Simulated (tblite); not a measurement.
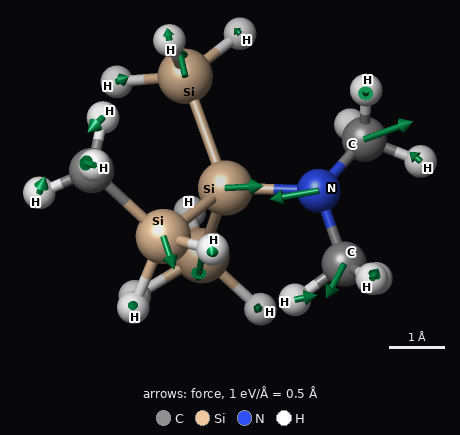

Starting geometry of C3H17NSi4 with the computed forces as green arrows. Style: ball-and-stick. Shown at a tilt.

Method: tblite 0.8.0, GFN2-xTB geometry optimisation, gas phase. 

> Is this structure relaxed? If not, where do the atoms go?

It isn't relaxed: the largest force vector, on a C atom, is 2.07 eV/Å. The final displacements have little in common with the starting forces (cosine between the two patterns 0.18). The atom that moves furthest after the best rigid fit is an H atom (1.54 Å). Largest moves by element: H 1.54 Å, C 0.69 Å, Si 0.54 Å, N 0.16 Å. Some distances before and after: Si–Si 2.232 → 2.363 Å, Si–Si 2.225 → 2.343 Å, C–Si 1.856 → 1.898 Å, N–Si 1.787 → 1.751 Å. Bond angles that change, for instance: Si–N–C 110.5° → 120.7°, Si–Si–H 108.9° → 117.5°, Si–Si–N 113.4° → 104.8°. Among other motions, groups turn about C–Si by about 50°, C–N by about 45°, Si–Si by about 40°. The energy falls by 111.7 kJ/mol in 225 geometry steps.
